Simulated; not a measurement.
## Geometry relaxation of CClNSi

The run: geometry relaxation of CClNSi. Method and program: wB97X-V/def2-SVP, RKS.

Figures and captions count atoms from 1; the log counts them from 0 in places.

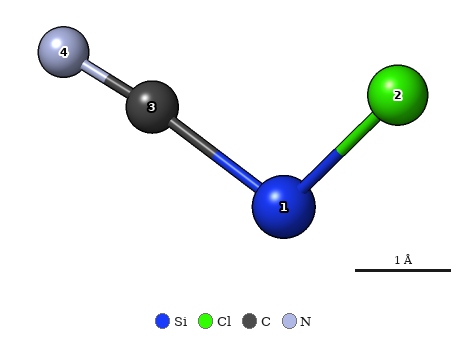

Fig. 1: The starting structure (ball-and-stick view, seen at a tilt; atoms are numbered from 1 in the order of the input).

## Input file
```yaml
basis:
  gaussian: {orbitals: def2-SVP}
crystal:
  periodic: [false, false, false]
  atoms:
    - {symbol: Si, position_ang: [0.598800, 0.648200, 0.225400]}
    - {symbol: Cl, position_ang: [2.483200, -0.092800, 0.512800]}
    - {symbol: C, position_ang: [0.405700, 0.989300, -1.574400]}
    - {symbol: N, position_ang: [0.241700, 1.298400, -2.674300]}
hamiltonian: {xc: {name: wB97X-V}}
relax: {}
```

Machine: 1 thread of Arm Neoverse V1, 24 GiB of memory available, shared host.

Launch command:
```bash
dft run molecule.yaml --threads 1 --pin off --max-ram 3480MiB --events-out events.jsonl --progress --plain --runs-dir runs
```

## What the program printed
```
The last accepted step is kept in runs//last_step.txt (removed where the run ends without a failure and the disk answers)
Functional definition: wB97X-V
  name "wB97X-V"
  parameter omega = 0.3/bohr
  parameter cx = 0.167
  parameter cx1 = 0.603
  parameter cx2 = 1.194
  parameter css0 = 0.556
  parameter css1 = -0.257
  parameter cos0 = 1.219
  parameter cos1 = -1.850
  parameter b = 6.0
  parameter c = 0.01
  exchange = spin_sum(e_x_unif_sr(omega)*poly(b97_u_x, 1 - cx, cx1, cx2)) + cx*exact_x_sr(omega) + exact_x_lr(omega)
  correlation = spin_sum(e_c_pw_same_spin*poly(b97_u_same, css0, css1))
      + integral(e_c_pw_opposite_spin*poly(b97_u_opposite, cos0, cos1)) + vv10(b, c)
669 factors; integrals over basis functions are off by at most 3.5e-4 eV
214 factors; integrals over basis functions are off by at most 2.0e-6 eV
mean field evaluation 1: about -22910.9928 eV, gradient 3.4e1 eV
mean field evaluation 2: about -22909.7564 eV, gradient 4.5e1 eV
mean field evaluation 4: about -22914.0627 eV, gradient 1.5e0 eV
mean field evaluation 8: about -22914.0922 eV, gradient 5.8e-2 eV
mean field evaluation 16: about -22914.0923 eV, gradient 5.8e-5 eV
mean field -22914.09225606 eV, -842.0773586806 hartree, gradient 5.8e-5 eV, S^2 0.000000; 0 other end points of the search recorded, 0 dependent functions left out
the calculation of the forces begins
reference -22914.09225490 eV, -842.0773586381 hartree; 22, 22 occupied and 42, 42 virtual orbitals, 669 factors
relax step   1: F+E_penalty+E_count = -22914.09225606 eV  Δ(F+E_penalty+E_count) = +0.000e0 eV  max|allowed force component| = 1.744e0 eV/Å  Δτ_max = 0.0000 Å  (29 SCF iters, accepted)
these checks for a lower state are left out or cut short: starts, cluster_reference, orbital_swaps, neighbouring_geometries, increment
669 factors; integrals over basis functions are off by at most 4.1e-4 eV
214 factors; integrals over basis functions are off by at most 1.9e-6 eV
mean field -22914.23775359 eV, -842.0827056162 hartree, gradient 1.2e-5 eV, S^2 0.000000; 0 other end points of the search recorded, 0 dependent functions left out
the calculation of the forces begins
reference -22914.23775245 eV, -842.0827055743 hartree; 22, 22 occupied and 42, 42 virtual orbitals, 669 factors
relax step   2: F+E_penalty+E_count = -22914.23775359 eV  Δ(F+E_penalty+E_count) = -1.455e-1 eV  max|allowed force component| = 6.094e-1 eV/Å  Δτ_max = 0.1950 Å  (34 SCF iters, accepted)
these checks for a lower state are left out or cut short: starts, cluster_reference, orbital_swaps, neighbouring_geometries, increment
669 factors; integrals over basis functions are off by at most 4.1e-4 eV
214 factors; integrals over basis functions are off by at most 2.0e-6 eV
mean field evaluation 32: about -22914.2536 eV, gradient 6.8e-6 eV
mean field -22914.25357854 eV, -842.0832871723 hartree, gradient 6.8e-6 eV, S^2 0.000000; 0 other end points of the search recorded, 0 dependent functions left out
the calculation of the forces begins
reference -22914.25357739 eV, -842.0832871303 hartree; 22, 22 occupied and 42, 42 virtual orbitals, 669 factors
relax step   3: F+E_penalty+E_count = -22914.25357854 eV  Δ(F+E_penalty+E_count) = -1.582e-2 eV  max|allowed force component| = 2.058e-1 eV/Å  Δτ_max = 0.0493 Å  (34 SCF iters, accepted)
these checks for a lower state are left out or cut short: starts, cluster_reference, orbital_swaps, neighbouring_geometries, increment
669 factors; integrals over basis functions are off by at most 4.2e-4 eV
214 factors; integrals over basis functions are off by at most 2.0e-6 eV
mean field -22914.25530353 eV, -842.0833505645 hartree, gradient 6.3e-6 eV, S^2 0.000000; 0 other end points of the search recorded, 0 dependent functions left out
the calculation of the forces begins
reference -22914.25530238 eV, -842.0833505226 hartree; 22, 22 occupied and 42, 42 virtual orbitals, 669 factors
relax step   4: F+E_penalty+E_count = -22914.25530353 eV  Δ(F+E_penalty+E_count) = -1.725e-3 eV  max|allowed force component| = 5.196e-2 eV/Å  Δτ_max = 0.0070 Å  (36 SCF iters, accepted)
these checks for a lower state are left out or cut short: starts, cluster_reference, orbital_swaps, neighbouring_geometries, increment
669 factors; integrals over basis functions are off by at most 4.2e-4 eV
214 factors; integrals over basis functions are off by at most 2.0e-6 eV
mean field -22914.25623843 eV, -842.0833849215 hartree, gradient 1.7e-5 eV, S^2 0.000000; 0 other end points of the search recorded, 0 dependent functions left out
the calculation of the forces begins
reference -22914.25623728 eV, -842.0833848795 hartree; 22, 22 occupied and 42, 42 virtual orbitals, 669 factors
relax step   5: F+E_penalty+E_count = -22914.25623843 eV  Δ(F+E_penalty+E_count) = -9.349e-4 eV  max|allowed force component| = 1.686e-2 eV/Å  Δτ_max = 0.0213 Å  (36 SCF iters, accepted)
these checks for a lower state are left out or cut short: starts, cluster_reference, orbital_swaps, neighbouring_geometries, increment
669 factors; integrals over basis functions are off by at most 4.2e-4 eV
214 factors; integrals over basis functions are off by at most 2.0e-6 eV
mean field -22914.25624220 eV, -842.0833850603 hartree, gradient 5.9e-5 eV, S^2 0.000000; 0 other end points of the search recorded, 0 dependent functions left out
the calculation of the forces begins
reference -22914.25624106 eV, -842.0833850183 hartree; 22, 22 occupied and 42, 42 virtual orbitals, 669 factors
relax step   6: F+E_penalty+E_count = -22914.25624220 eV  Δ(F+E_penalty+E_count) = -3.777e-6 eV  max|allowed force component| = 2.245e-3 eV/Å  Δτ_max = 0.0010 Å  (25 SCF iters, accepted)
669 factors; integrals over basis functions are off by at most 4.2e-4 eV
214 factors; integrals over basis functions are off by at most 2.0e-6 eV
mean field evaluation 64: about -22914.2562 eV, gradient 1.0e-3 eV
```

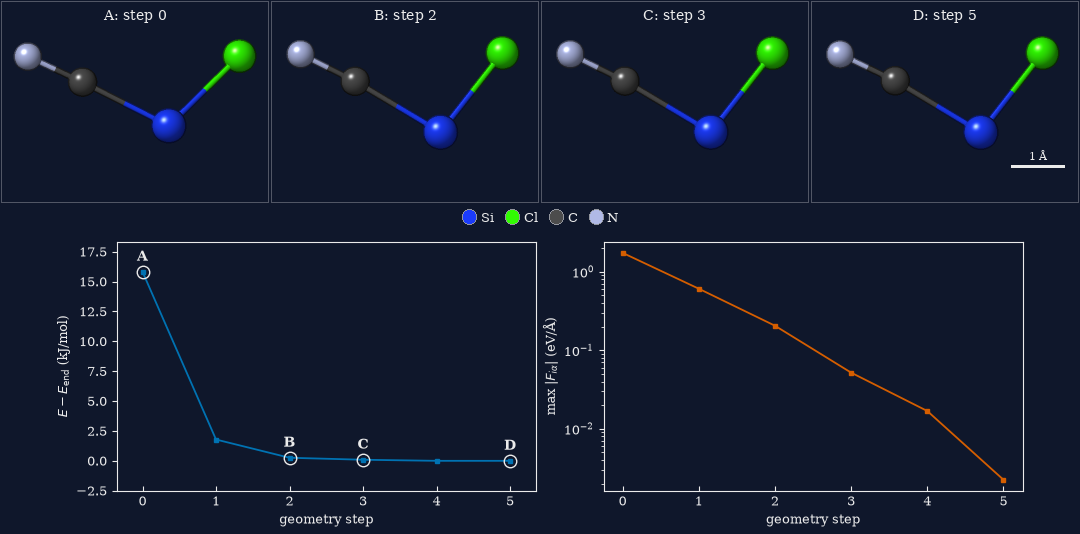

Fig. 2: Frames of the relaxation (ball-and-stick view, seen at a tilt) above the curves, on which the letters mark them (the first geometry is step 0 here and step 1 in the log).

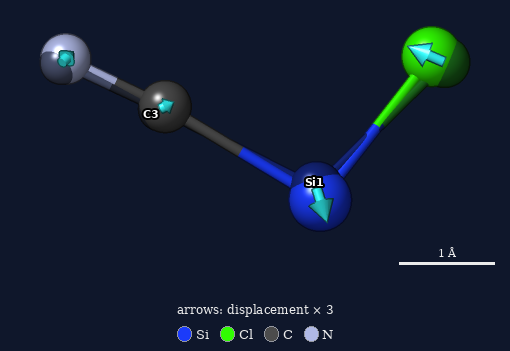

Fig. 3: Start (faint) and end (solid) with the displacements as teal arrows, magnified 3 times (ball-and-stick view, seen at a tilt). The two geometries are laid on each other by the best rigid fit. Cl2 moves most after the best rigid fit: 0.15 Å. By element the largest moves are Cl 0.15 Å, Si 0.13 Å, N 0.08 Å, C 0.06 Å. Distances before and after: Si1–C3 1.842 → 1.905 Å, Si1–Cl2 2.045 → 2.072 Å, C3–N4 1.154 → 1.162 Å. Among the angles that change: Cl2–Si1–C3 107.5° → 96.5°. After 5 geometry steps the energy has fallen by 15.8 kJ/mol. Largest force component: 1.7 eV/Å at the start, 0.0022 eV/Å at the end. (Atoms are counted from 1 in the order of the input.)

```
mean field -22914.25624220 eV, -842.0833850603 hartree, gradient 5.9e-5 eV, S^2 0.000000; 1 other end points of the search recorded, 0 dependent functions left out
the calculation of the forces begins
reference -22914.25624106 eV, -842.0833850183 hartree; 22, 22 occupied and 42, 42 virtual orbitals, 669 factors
Total energy: -22914.25624106 eV, -842.0833850183 hartree
Atom 0 at     0.512416     0.650850     0.327924 Å, force    -0.000020     0.000140    -0.000441 eV/Å
Atom 1 at     2.457594    -0.061234     0.374185 Å, force     0.000355    -0.000148     0.000117 eV/Å
Atom 2 at     0.454536     1.000899    -1.544148 Å, force    -0.000465    -0.000389     0.002245 eV/Å
Atom 3 at     0.304854     1.252585    -2.668461 Å, force     0.000130     0.000397    -0.001921 eV/Å
Dipole moment:    -0.060913    -0.072855     0.540023 e Å
```

## Trajectory as extended XYZ (Å, eV, eV/Å), 6 frames, from step=1 to step=6
```
4
Properties=species:S:1:pos:R:3:forces:R:3 step=1 energy=-22914.09226
Si    0.5988    0.6482    0.2254   -1.0411   0.1075   1.7439
Cl    2.4832   -0.0928    0.5128    0.4669  -0.1078  -0.4975
C     0.4057    0.9893   -1.5744    0.8952  -0.2809  -0.3258
N     0.2417    1.2984   -2.6743   -0.3211   0.2812  -0.9205
4
Properties=species:S:1:pos:R:3:forces:R:3 step=2 energy=-22914.23775
Si    0.4829    0.6699    0.3345    0.4908  -0.2342   0.1848
Cl    2.4521   -0.0494    0.3252   -0.3066   0.0856   0.1608
C     0.4559    0.9674   -1.5241   -0.2289   0.2684  -0.6094
N     0.3384    1.2552   -2.6461    0.0447  -0.1198   0.2637
4
Properties=species:S:1:pos:R:3:forces:R:3 step=3 energy=-22914.25358
Si    0.5111    0.6612    0.3225    0.1089  -0.0901   0.1778
Cl    2.4606   -0.0608    0.3724   -0.1170   0.0415  -0.0076
C     0.4456    0.9765   -1.5439    0.0195   0.0939  -0.2058
N     0.3121    1.2662   -2.6615   -0.0113  -0.0454   0.0356
4
Properties=species:S:1:pos:R:3:forces:R:3 step=4 energy=-22914.25530
Si    0.5156    0.6579    0.3268   -0.0140  -0.0197   0.0338
Cl    2.4580   -0.0607    0.3759    0.0033  -0.0025  -0.0054
C     0.4476    0.9801   -1.5479    0.0221   0.0520  -0.0172
N     0.3082    1.2659   -2.6653   -0.0114  -0.0298  -0.0111
4
Properties=species:S:1:pos:R:3:forces:R:3 step=5 energy=-22914.25624
Si    0.5128    0.6511    0.3279   -0.0023   0.0004  -0.0020
Cl    2.4578   -0.0614    0.3748    0.0006   0.0000  -0.0014
C     0.4542    1.0001   -1.5445   -0.0003   0.0048  -0.0134
N     0.3047    1.2533   -2.6687    0.0020  -0.0052   0.0169
4
Properties=species:S:1:pos:R:3:forces:R:3 step=6 energy=-22914.25624
Si    0.5124    0.6509    0.3279    0.0000   0.0001  -0.0004
Cl    2.4576   -0.0612    0.3742    0.0004  -0.0001   0.0001
C     0.4545    1.0009   -1.5441   -0.0005  -0.0004   0.0022
N     0.3049    1.2526   -2.6685    0.0001   0.0004  -0.0019
```

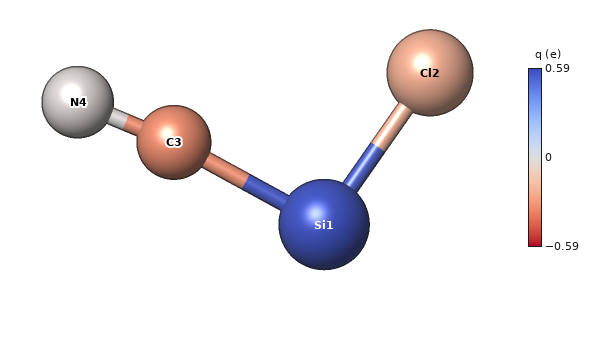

Fig. 4: Mulliken charges, as the colour of each atom (ball-and-stick view, seen on its broad side; atoms are numbered from 1 in the order of the input). By element: Si +0.56, Cl −0.23, C −0.32 and N −0.02 e.

## Summary

- outcome: converged
- total energy: −842.083385 hartree
- basis functions: 64
- largest force: 0.002 eV/Å
- SCF solution under orbital rotations: stable
- dipole moment: 2.63 D
- wall time: 43 s
- peak memory: 0.17 GiB
